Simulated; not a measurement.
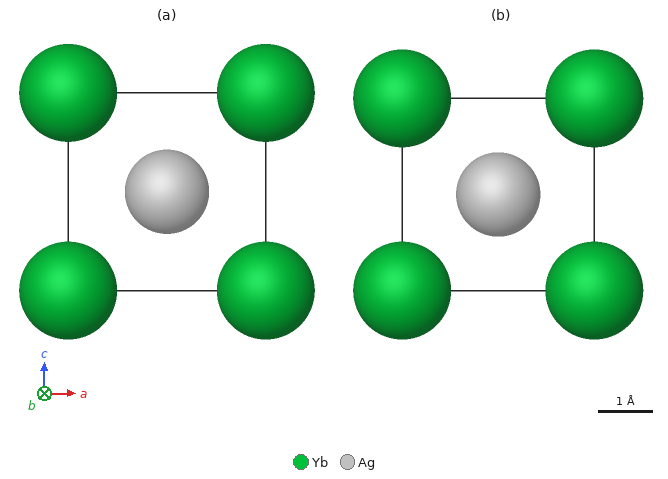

The structure of solid YbAg (a generated structure, set up in Pm-3m) before (left) and after (right) a relaxation, at one scale.

The picture is a spheres-only view of the cell of the calculation, seen along the b axis.

These are results of DFT PBEsol, scalar-relativistic, plane waves, PAW, not measurements.

Input
```yaml
crystal:
  lattice:
    - [3.6786991306, 0.0, 0.0]
    - [0.0, 3.6786991306, 0.0]
    - [0.0, 0.0, 3.6786991306]
  atoms:
    - { symbol: Yb, position: [0.0, 0.0, 0.0] }
    - { symbol: Ag, position: [0.5, 0.5, 0.5] }
basis:
  ecutwfc: 420
kpoints:
  mp_grid: { grid: [12, 12, 12] }
hamiltonian:
  xc: pbesol
scf:
  occupations: { method: gaussian, width: 0.1 }
output:
  forces: true
  stress: true
  eigenvalues: true
relax:
  adjacent_minimum: "off"
  f_tol: 0.005
  max_steps: 80
  cell: { stress_tol: 0.05 }
```

Run as
```bash
dft run input.yaml --threads 4 --pin off --max-ram 10240MiB --backend cpu --events-out ev --progress --plain --runs-dir out
```

Summarise the run.

No atom moves by more than 0.005 Å relative to the cell. The drawn cell changes as follows: a = b = c 3.679 → 3.576 Å (−2.8 %); the volume changes by −8.1 %. Some distances before and after: Yb1–Yb1 3.679 → 3.576 Å, Yb1–Ag2 3.186 → 3.097 Å. The space group stays Pm-3m (No. 221). Over 3 accepted moves (5 points after the start) the energy falls by 26.2 meV per atom. All forces vanish by symmetry, so only the cell relaxes. Pressure: −3.81 GPa at the start and 0.00 GPa at the end. At 2 points the geometry stayed and the basis and grid were re-selected for the new cell (energy shift of 0.5 meV per atom at most each time).

Limits of the set-up: 4f states are treated without a Hubbard U.

Run time: the PBEsol cell relaxation behind this (2 atoms in its input) took 11 s of wall time on 4 threads of Arm Neoverse V1, with a peak memory of 0.43 GiB. The host was shared, and the program was a development build.
